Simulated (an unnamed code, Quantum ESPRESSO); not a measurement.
# Conductance against width: vacuum gaps between two Cu(111) faces, part 4 of 6

Aim: how the conductance falls as the barrier grows, for vacuum gaps between two Cu(111) faces.

Quantum ESPRESSO 7.5; plane-wave DFT, PBE, PseudoDojo norm-conserving pseudopotentials; cross-check by the unnamed code with PAW datasets.

So far. Step 6 (Transmission with pwcond.x, 4 Å): T goes from 0.533 to 0.170, a factor of 3.1. Step 7 (The same in the unnamed code, 4 Å): the unnamed code finds T = 0.175 against pwcond's 0.170.

In doubt: a PseudoDojo file used here is known to give poor structures and forces (steps 8, 9, 11, 12), which bears on pressures, cells, forces and phonons.

### 8. SCF with pw.x, 5 Å

Level of this step: plane-wave DFT, PBE, PseudoDojo norm-conserving pseudopotentials (Quantum ESPRESSO 7.5).

j2.scf.in

```
&control
  prefix = 'j2.scf'
  outdir = './out'
  pseudo_dir = './pseudo'
  calculation = 'scf'
  tprnfor = .true.
/
&system
  ibrav = 0
  nat = 12
  ntyp = 1
  ecutwfc = 84
  ecutrho = 336
  occupations = 'smearing'
  smearing = 'mv'
  degauss = 0.01
/
&electrons
  conv_thr = 1e-07
  mixing_beta = 0.25
  electron_maxstep = 120
  mixing_mode = 'local-TF'
/
ATOMIC_SPECIES
  Cu  63.5460  Cu.dojo-sr-pbe-0.4.1-standard.upf
CELL_PARAMETERS angstrom
  2.57386868351903 0.00000000000000 0.00000000000000
  1.28693434175952 2.22903566593269 0.00000000000000
  0.00000000000000 0.00000000000000 28.11710477835262
ATOMIC_POSITIONS crystal
  Cu  0.000000000000 0.000000000000 0.000000000000
  Cu  0.333333333000 0.333333333000 0.074742936601
  Cu  0.666666667000 0.666666667000 0.149485873202
  Cu  0.000000000000 0.000000000000 0.224228809803
  Cu  0.333333333000 0.333333333000 0.298971746404
  Cu  0.666666667000 0.666666667000 0.373714683005
  Cu  0.000000000000 0.000000000000 0.551542380394
  Cu  0.333333333000 0.333333333000 0.626285316995
  Cu  0.666666667000 0.666666667000 0.701028253596
  Cu  0.000000000000 0.000000000000 0.775771190197
  Cu  0.333333333000 0.333333333000 0.850514126798
  Cu  0.666666667000 0.666666667000 0.925257063399
K_POINTS automatic
  11 11 1 0 0 0
```

Launch:

```bash
$ OMP_NUM_THREADS=1 mpirun -n 8 pw.x -nk 8 -in j2.scf.in > j2.scf.out
```

Numbers of over 12 decimals in the logs are rounded to 6 here.

What it wrote:

```text
[banner, memory and clock lines left out]
Program PWSCF v.7.5 starts
[...]
Message from routine setup:
[...]
number of electrons       =       228.00
     number of Kohn-Sham states=          137
     kinetic-energy cutoff     =      84.0000  Ry
     charge density cutoff     =     336.0000  Ry
[...]
number of k points=    16  Marzari-Vanderbilt smearing, width (Ry)=  0.0100
[...]
Dense  grid:   113189 G-vectors     FFT dimensions: (  30,  30, 320)
[...]
Starting wfcs are  120 randomized atomic wfcs +   17 random wfcs
[...]
estimated scf accuracy    <       2.98880675 Ry
[...]
estimated scf accuracy    <       1.10854436 Ry
[...]
estimated scf accuracy    <       0.06014134 Ry
[...]
estimated scf accuracy    <       0.04492727 Ry
[...]
estimated scf accuracy    <       0.00789841 Ry
[...]
estimated scf accuracy    <       0.00189845 Ry
[...]
estimated scf accuracy    <       0.00027595 Ry
[...]
estimated scf accuracy    <       0.00004658 Ry
[...]
estimated scf accuracy    <       0.00005161 Ry
[...]
estimated scf accuracy    <       0.00000654 Ry
[...]
estimated scf accuracy    <       0.00000507 Ry
[...]
estimated scf accuracy    <       0.00000095 Ry
[...]
the Fermi energy is    14.7400 ev
!    total energy              =   -4550.52102580 Ry
     estimated scf accuracy    <       0.00000002 Ry
     smearing contrib. (-TS)   =       0.00036072 Ry
     internal energy E=F+TS    =   -4550.52138652 Ry
[...]
one-electron contribution =   -5620.33184802 Ry
     hartree contribution      =    2924.83244388 Ry
     xc contribution           =    -559.62124430 Ry
     ewald contribution        =   -1295.40073808 Ry
     convergence has been achieved in  13 iterations
[...]
Total force =     0.008154     Total SCF correction =     0.001556
[...]
```

Numbers from this step:

```
free energy  : -61912.9926 eV
Fermi energy : 14.74 eV
```

### 9. The open system, 5 Å

j2.cond.in

```
&inputcond
  outdir = './out'
  prefixt = 'j2.scf'
  tran_file = 'j2.cond.dat'
  bdl = 2.4494897430
  bds = 10.9240634381
  ikind = 1
  ewind = 4.0
  epsproj = 1e-05
  nz1 = 7
  energy0 = 0.4
  denergy = -0.4
/
30
  0.00000000 0.00000000 0.00390625
  0.00000000 0.06250000 0.02343750
  0.00000000 0.12500000 0.02343750
  0.00000000 0.18750000 0.02343750
  0.00000000 0.25000000 0.02343750
  0.00000000 0.31250000 0.02343750
  0.00000000 0.37500000 0.02343750
  0.00000000 0.43750000 0.02343750
  0.00000000 0.50000000 0.01171875
  0.06250000 0.12500000 0.02343750
  0.06250000 0.18750000 0.04687500
  0.06250000 0.25000000 0.04687500
  0.06250000 0.31250000 0.04687500
  0.06250000 0.37500000 0.04687500
  0.06250000 0.43750000 0.04687500
  0.06250000 0.50000000 0.04687500
  0.12500000 0.25000000 0.02343750
  0.12500000 0.31250000 0.04687500
  0.12500000 0.37500000 0.04687500
  0.12500000 0.43750000 0.04687500
  0.12500000 0.50000000 0.04687500
  0.12500000 0.56250000 0.02343750
  0.18750000 0.37500000 0.02343750
  0.18750000 0.43750000 0.04687500
  0.18750000 0.50000000 0.04687500
  0.18750000 0.56250000 0.04687500
  0.25000000 0.50000000 0.02343750
  0.25000000 0.56250000 0.04687500
  0.25000000 0.62500000 0.02343750
  0.31250000 0.62500000 0.02343750
3
```

Launch:

```bash
$ OMP_NUM_THREADS=1 mpirun -n 8 pwcond.x -in j2.cond.in > j2.cond.out
```

What it wrote:

```text
[banner, memory and clock lines left out]
Program PWCOND v.7.5 starts
[citation notice left out]

[...]
./out/j2.scf.save/

     IMPORTANT: XC functional enforced from input :
     Exchange-correlation= PBE
                           (   1   4   3   4   0   0   0)
     Any further DFT definition will be discarded
     Please, verify this is what you really want

     Reading collected, re-writing distributed wavefunctions

===== INPUT FILE containing all the regions =====

     GEOMETRY:

     lattice parameter (alat)  =       4.8639  a.u.
[...]
Nchannels of the left tip =            0
 Right moving states:
   k1(2pi/a)   k2(2pi/a)   E-Ef (eV)
 Left moving states:
   k1(2pi/a)   k2(2pi/a)   E-Ef (eV)

 to transmit
          E-Ef(ev), T =    0.0000000   0.0000000
---  E-Ef =   -0.4000000  k =    0.3125000   0.6250000
---  ie =          3  ik =         30
 Nchannels of the left tip =            0
 Right moving states:
   k1(2pi/a)   k2(2pi/a)   E-Ef (eV)
 Left moving states:
   k1(2pi/a)   k2(2pi/a)   E-Ef (eV)

 to transmit
          E-Ef(ev), T =   -0.4000000   0.0000000
   T_tot     0.40000      0.76973E-01
   T_tot     0.00000      0.62981E-01
   T_tot    -0.40000      0.41529E-01

[...]
```

This step gave:

* lead channels at the Fermi level, one spin: 0.8086
* transmission at the Fermi level, one spin: 0.03149
* conductance: 0.03149 G₀

Per spin; mean over the k mesh across the current. Table of transmission, zone mean by energy, zero at the Fermi level:

```csv
energy (eV),"transmission, zone mean"
-0.400,0.0208
0.000,0.0315
0.400,0.0385
```

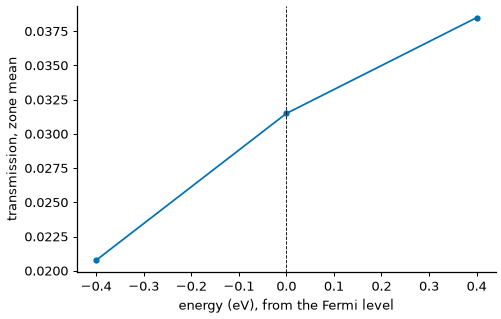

Transmission, zone mean against energy.

At 0.000 eV; k in fractions of b1, b2. Transmission by k point:

| k1 | k2 | weight | t | channels |
| --- | --- | --- | --- | --- |
| 0 | 0 | 0.003906 | 0 | 0 |
| 0 | 0.0625 | 0.02344 | 0 | 0 |
| 0 | 0.125 | 0.02344 | 0.2341 | 1 |
| 0 | 0.1875 | 0.02344 | 0.088 | 1 |
| 0 | 0.25 | 0.02344 | 0.03973 | 1 |
| 0 | 0.3125 | 0.02344 | 0.0193 | 1 |
| 0 | 0.375 | 0.02344 | 0.009136 | 1 |
| 0 | 0.4375 | 0.02344 | 0.00267 | 1 |
| 0 | 0.5 | 0.01172 | 9.54e-4 | 1 |
| 0.0625 | 0.125 | 0.02344 | 0.3096 | 1 |
| 0.0625 | 0.1875 | 0.04688 | 0.1206 | 1 |
| 0.0625 | 0.25 | 0.04688 | 0.05331 | 1 |
| 0.0625 | 0.3125 | 0.04688 | 0.026 | 1 |
| 0.0625 | 0.375 | 0.04688 | 0.01279 | 1 |
| 0.0625 | 0.4375 | 0.04688 | 0.005482 | 1 |
| 0.0625 | 0.5 | 0.04688 | 7.91e-4 | 1 |
| 0.125 | 0.25 | 0.02344 | 0.05961 | 1 |
| 0.125 | 0.3125 | 0.04688 | 0.03046 | 1 |
| 0.125 | 0.375 | 0.04688 | 0.01578 | 1 |
| 0.125 | 0.4375 | 0.04688 | 0.007371 | 1 |
| 0.125 | 0.5 | 0.04688 | 4.55e-4 | 1 |
| 0.125 | 0.5625 | 0.02344 | 0 | 0 |
| 0.1875 | 0.375 | 0.02344 | 0.01684 | 1 |
| 0.1875 | 0.4375 | 0.04688 | 0.008516 | 1 |
| 0.1875 | 0.5 | 0.04688 | 3.57e-4 | 1 |
| 0.1875 | 0.5625 | 0.04688 | 0 | 0 |
| 0.25 | 0.5 | 0.02344 | 3.48e-4 | 1 |
| 0.25 | 0.5625 | 0.04688 | 0 | 0 |
| 0.25 | 0.625 | 0.02344 | 0 | 0 |
| 0.3125 | 0.625 | 0.02344 | 0 | 0 |

T goes from 0.170 to 0.0315, a factor of 5.4.

### 10. Cross-check with the unnamed code, 5 Å

Level of this step: plane-wave DFT, PBE, unnamed-code PAW (unnamed code).

input.yaml

```yaml
crystal:
  lattice:
    - [2.5738686835, 0.0, 0.0]
    - [1.2869343418, 2.2290356659, 0.0]
    - [0.0, 0.0, 28.1171047784]
  atoms:
    - { symbol: Cu, position: [0.0, 0.0, 0.0] }
    - { symbol: Cu, position: [0.333333333, 0.333333333, 0.0747429366] }
    - { symbol: Cu, position: [0.666666667, 0.666666667, 0.1494858732] }
    - { symbol: Cu, position: [0.0, 0.0, 0.2242288098] }
    - { symbol: Cu, position: [0.333333333, 0.333333333, 0.2989717464] }
    - { symbol: Cu, position: [0.666666667, 0.666666667, 0.373714683] }
    - { symbol: Cu, position: [0.0, 0.0, 0.5515423804] }
    - { symbol: Cu, position: [0.333333333, 0.333333333, 0.626285317] }
    - { symbol: Cu, position: [0.666666667, 0.666666667, 0.7010282536] }
    - { symbol: Cu, position: [0.0, 0.0, 0.7757711902] }
    - { symbol: Cu, position: [0.333333333, 0.333333333, 0.8505141268] }
    - { symbol: Cu, position: [0.666666667, 0.666666667, 0.9252570634] }
kpoints:
  mp_grid: { grid: [11, 11, 1] }
hamiltonian:
  xc: pbe
scf:
  occupations: { method: fermi_dirac, width: 0.1 }
  convergence: { dr2_threshold: 1.0e-08 }
output:
  transmission: { leads: [[0, 3]], e_range: [-0.4, 0.4], de: 0.4, kmesh: [16, 16] }
  write_potential: true
  write_density: true
  volumetric_format: npy
```

Launch:

```bash
$ dft run input.yaml --threads 8 --pin off --max-ram 16384MiB --backend cpu --events-out ev --progress --plain --runs-dir out
```

What it wrote:

```text
[...]
Crystal: 12 atoms, lattice volume = 161.315 Å³
Basis set: ecut = 420 eV, 3231 PW (Γ)
Bands: 137, of which v1, the nominal top of the filled ones, is band 114 counted from 1 (113 counted from 0)
Symmetry: 12 space group operations
[...]
k-points: 16 of 121
[...]
k-point 15: bands = [... 110 lower, 16.6039, 16.6460, 16.7590, 16.9218, 17.1360, 17.4005, 17.6781, 18.0043, ... 19 higher]
--- Transmission ---
  basis      : 55 plane waves across, 35 finite elements along
  points     : 30, standing for a mesh of 16 x 16
[...]
channels       : 8.085938e-1 a spin
[...]
slowest decay  : 0.1342 /Å at (0.0625, 0.0000)
  junction   : crystal 0 to crystal 0, -0.35 to 21.46 Å
    transmission   : 3.264080e-2 a spin
[...]
[key lines of the parts left out:]
SCF converged after 10 iterations
Free energy (F): -79501.236076 eV
Fermi energy:    14.217381 eV
```

Elapsed: 6.3 s, on 8 threads; peak memory 1.1 GiB.

Read from the output:

| Item | Value |
| --- | --- |
| free energy | -79501.2361 eV |
| energy at zero smearing | -79501.1820 eV |
| smearing term TS | 0.1081 eV |
| Fermi energy | 14.22 eV |
| transmission at the Fermi level, one spin | 0.03264 |

Per spin; mean over the k mesh across the current. The transmission, zone mean by energy, zero at the Fermi level:

```csv
energy (eV),"transmission, zone mean"
-0.400,0.0215
0.000,0.0326
0.400,0.0395
```

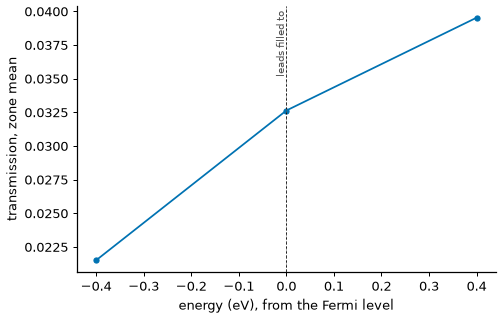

Transmission, zone mean, plotted against energy.

The unnamed code finds T = 0.0326 against pwcond's 0.0315.

### 11. SCF with pw.x, 6 Å

Level of this step: plane-wave DFT, PBE, PseudoDojo norm-conserving pseudopotentials (Quantum ESPRESSO 7.5).

j3.scf.in

```
&control
  prefix = 'j3.scf'
  outdir = './out'
  pseudo_dir = './pseudo'
  calculation = 'scf'
  tprnfor = .true.
/
&system
  ibrav = 0
  nat = 12
  ntyp = 1
  ecutwfc = 84
  ecutrho = 336
  occupations = 'smearing'
  smearing = 'mv'
  degauss = 0.01
/
&electrons
  conv_thr = 1e-07
  mixing_beta = 0.25
  electron_maxstep = 120
  mixing_mode = 'local-TF'
/
ATOMIC_SPECIES
  Cu  63.5460  Cu.dojo-sr-pbe-0.4.1-standard.upf
CELL_PARAMETERS angstrom
  2.57386868351903 0.00000000000000 0.00000000000000
  1.28693434175952 2.22903566593269 0.00000000000000
  0.00000000000000 0.00000000000000 29.11710477835262
ATOMIC_POSITIONS crystal
  Cu  0.000000000000 0.000000000000 0.000000000000
  Cu  0.333333333000 0.333333333000 0.072175959658
  Cu  0.666666667000 0.666666667000 0.144351919317
  Cu  0.000000000000 0.000000000000 0.216527878975
  Cu  0.333333333000 0.333333333000 0.288703838633
  Cu  0.666666667000 0.666666667000 0.360879798292
  Cu  0.000000000000 0.000000000000 0.566944242050
  Cu  0.333333333000 0.333333333000 0.639120201708
  Cu  0.666666667000 0.666666667000 0.711296161367
  Cu  0.000000000000 0.000000000000 0.783472121025
  Cu  0.333333333000 0.333333333000 0.855648080683
  Cu  0.666666667000 0.666666667000 0.927824040342
K_POINTS automatic
  11 11 1 0 0 0
```

Launch:

```bash
$ OMP_NUM_THREADS=1 mpirun -n 8 pw.x -nk 8 -in j3.scf.in > j3.scf.out
```

What it wrote:

```text
[banner, memory and clock lines left out]
Program PWSCF v.7.5 starts
[...]
Message from routine setup:
[...]
number of electrons       =       228.00
     number of Kohn-Sham states=          137
     kinetic-energy cutoff     =      84.0000  Ry
     charge density cutoff     =     336.0000  Ry
[...]
number of k points=    16  Marzari-Vanderbilt smearing, width (Ry)=  0.0100
[...]
Dense  grid:   117195 G-vectors     FFT dimensions: (  30,  30, 324)
[...]
Starting wfcs are  120 randomized atomic wfcs +   17 random wfcs
[...]
estimated scf accuracy    <       2.99277994 Ry
[...]
estimated scf accuracy    <       1.10884688 Ry
[...]
estimated scf accuracy    <       0.06403654 Ry
[...]
estimated scf accuracy    <       0.02492320 Ry
[...]
estimated scf accuracy    <       0.00161361 Ry
[...]
estimated scf accuracy    <       0.00110122 Ry
[...]
estimated scf accuracy    <       0.00017719 Ry
[...]
estimated scf accuracy    <       0.00003024 Ry
[...]
estimated scf accuracy    <       0.00001741 Ry
[...]
estimated scf accuracy    <       0.00000332 Ry
[...]
estimated scf accuracy    <       0.00000033 Ry
[...]
estimated scf accuracy    <       0.00000024 Ry
[...]
the Fermi energy is    14.0873 ev
!    total energy              =   -4550.52236729 Ry
     estimated scf accuracy    <       0.00000002 Ry
     smearing contrib. (-TS)   =       0.00059993 Ry
     internal energy E=F+TS    =   -4550.52296722 Ry
[...]
one-electron contribution =   -7904.54150105 Ry
     hartree contribution      =    4061.39641513 Ry
     xc contribution           =    -559.62285713 Ry
     ewald contribution        =    -147.75502416 Ry
     convergence has been achieved in  13 iterations
[...]
Total force =     0.008233     Total SCF correction =     0.000768
[...]
```

Numbers from this step:

| Item | Value |
| --- | --- |
| free energy | -61913.0109 eV |
| Fermi energy | 14.09 eV |

### 12. Transmission with pwcond.x, 6 Å

j3.cond.in, as its differences from the input of step 9:

```diff
@@ -2,6 +2,6 @@
   outdir = './out'
-  prefixt = 'j2.scf'
-  tran_file = 'j2.cond.dat'
+  prefixt = 'j3.scf'
+  tran_file = 'j3.cond.dat'
   bdl = 2.4494897430
-  bds = 10.9240634381
+  bds = 11.3125836475
   ikind = 1
```

Launch:

```bash
$ OMP_NUM_THREADS=1 mpirun -n 8 pwcond.x -in j3.cond.in > j3.cond.out
```

What it wrote:

```text
[banner, memory and clock lines left out]
Program PWCOND v.7.5 starts
[citation notice left out]

[...]
./out/j3.scf.save/

     IMPORTANT: XC functional enforced from input :
     Exchange-correlation= PBE
                           (   1   4   3   4   0   0   0)
     Any further DFT definition will be discarded
     Please, verify this is what you really want

     Reading collected, re-writing distributed wavefunctions

===== INPUT FILE containing all the regions =====

     GEOMETRY:

     lattice parameter (alat)  =       4.8639  a.u.
[...]
Nchannels of the left tip =            0
 Right moving states:
   k1(2pi/a)   k2(2pi/a)   E-Ef (eV)
 Left moving states:
   k1(2pi/a)   k2(2pi/a)   E-Ef (eV)

 to transmit
          E-Ef(ev), T =    0.0000000   0.0000000
---  E-Ef =   -0.4000000  k =    0.3125000   0.6250000
---  ie =          3  ik =         30
 Nchannels of the left tip =            0
 Right moving states:
   k1(2pi/a)   k2(2pi/a)   E-Ef (eV)
 Left moving states:
   k1(2pi/a)   k2(2pi/a)   E-Ef (eV)

 to transmit
          E-Ef(ev), T =   -0.4000000   0.0000000
   T_tot     0.40000      0.11418E-01
   T_tot     0.00000      0.88586E-02
   T_tot    -0.40000      0.50402E-02

[...]
```

Read from the output:

| Property | Result |
| --- | --- |
| transmission at the Fermi level, one spin | 0.004429 |
| conductance | 0.004429 G₀ |

Per spin; mean over the k mesh across the current. Table of transmission, zone mean by energy, zero at the Fermi level:

```
energy (eV)  transmission, zone mean
     -0.400                  0.00252
      0.000                  0.00443
      0.400                  0.00571
```

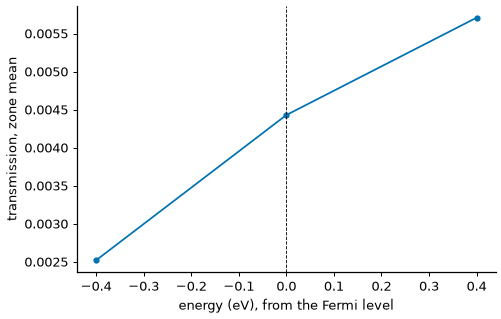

Transmission, zone mean, plotted against energy.

T goes from 0.0315 to 0.00443, a factor of 7.1.

### 13. The same in the unnamed code, 6 Å

Level of this step: plane-wave DFT, PBE, unnamed-code PAW (unnamed code).

input.yaml

```yaml
crystal:
  lattice:
    - [2.5738686835, 0.0, 0.0]
    - [1.2869343418, 2.2290356659, 0.0]
    - [0.0, 0.0, 29.1171047784]
  atoms:
    - { symbol: Cu, position: [0.0, 0.0, 0.0] }
    - { symbol: Cu, position: [0.333333333, 0.333333333, 0.0721759597] }
    - { symbol: Cu, position: [0.666666667, 0.666666667, 0.1443519193] }
    - { symbol: Cu, position: [0.0, 0.0, 0.216527879] }
    - { symbol: Cu, position: [0.333333333, 0.333333333, 0.2887038386] }
    - { symbol: Cu, position: [0.666666667, 0.666666667, 0.3608797983] }
    - { symbol: Cu, position: [0.0, 0.0, 0.566944242] }
    - { symbol: Cu, position: [0.333333333, 0.333333333, 0.6391202017] }
    - { symbol: Cu, position: [0.666666667, 0.666666667, 0.7112961614] }
    - { symbol: Cu, position: [0.0, 0.0, 0.783472121] }
    - { symbol: Cu, position: [0.333333333, 0.333333333, 0.8556480807] }
    - { symbol: Cu, position: [0.666666667, 0.666666667, 0.9278240403] }
kpoints:
  mp_grid: { grid: [11, 11, 1] }
hamiltonian:
  xc: pbe
scf:
  occupations: { method: fermi_dirac, width: 0.1 }
  convergence: { dr2_threshold: 1.0e-08 }
output:
  transmission: { leads: [[0, 3]], e_range: [-0.4, 0.4], de: 0.4, kmesh: [16, 16] }
  write_potential: true
  write_density: true
  volumetric_format: npy
  elf: true
```

Launch:

```bash
$ dft run input.yaml --threads 8 --pin off --max-ram 16384MiB --backend cpu --events-out ev --progress --plain --runs-dir out
```

What it wrote:

```text
[...]
Crystal: 12 atoms, lattice volume = 167.052 Å³
Basis set: ecut = 420 eV, 3355 PW (Γ)
Bands: 137, of which v1, the nominal top of the filled ones, is band 114 counted from 1 (113 counted from 0)
Symmetry: 12 space group operations
[...]
k-points: 16 of 121
[...]
k-point 15: bands = [... 110 lower, 15.9570, 15.9995, 16.1122, 16.2752, 16.4903, 16.7507, 17.0384, 17.3491, ... 19 higher]
--- Transmission ---
  basis      : 55 plane waves across, 37 finite elements along
  points     : 30, standing for a mesh of 16 x 16
[...]
channels       : 7.851562e-1 a spin
[...]
slowest decay  : 0.0005 /Å at (0.5000, 0.2500)
  junction   : crystal 0 to crystal 0, -0.35 to 22.46 Å
    transmission   : 4.359861e-3 a spin
[...]
[key lines of the parts left out:]
SCF converged after 10 iterations
Free energy (F): -79501.224259 eV
Fermi energy:    13.574340 eV
```

The job ended after 6.3 s (8 threads; peak memory 1.2 GiB).

This step gave:

| Property | Result |
| --- | --- |
| free energy | -79501.2243 eV |
| energy at zero smearing | -79501.1704 eV |
| smearing term TS | 0.1078 eV |
| Fermi energy | 13.57 eV |
| transmission at the Fermi level, one spin | 0.004360 |
| lead channels at the Fermi level, one spin | 0.7852 |
| step of the lead's Hamiltonian over a period | 1130 meV |

Per spin; mean over the k mesh across the current. Transmission, zone mean against energy, zero at the Fermi level:

| energy (eV) | transmission, zone mean |
| --- | --- |
| -0.400 | 0.00252 |
| 0.000 | 0.00436 |
| 0.400 | 0.00514 |

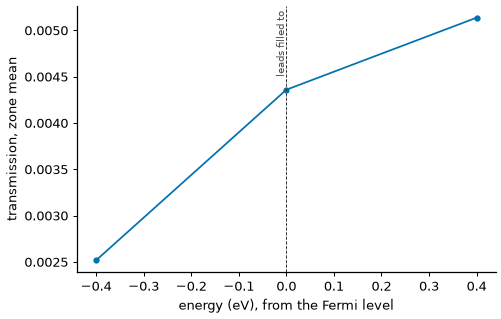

Transmission, zone mean against energy.

The unnamed code finds T = 0.00436 against pwcond's 0.00443.

(Continued in part 5 of 6.)

[Logs are printed without paths, hosts, clocks, repeated set-up lines and the standing remarks that a program may print on its own settings, such as how far it seeks lower states.]

[Hosts, paths, dates, database ids (printed as entryN), source tags and the programs' standing remarks are cut or masked in the printed files.]

[Maps of the electrostatic potential energy from the unnamed code leave out the sawtooth potential of an applied field or a dipole correction, so their vacuum need not be flat; planar profiles and work functions include it.]
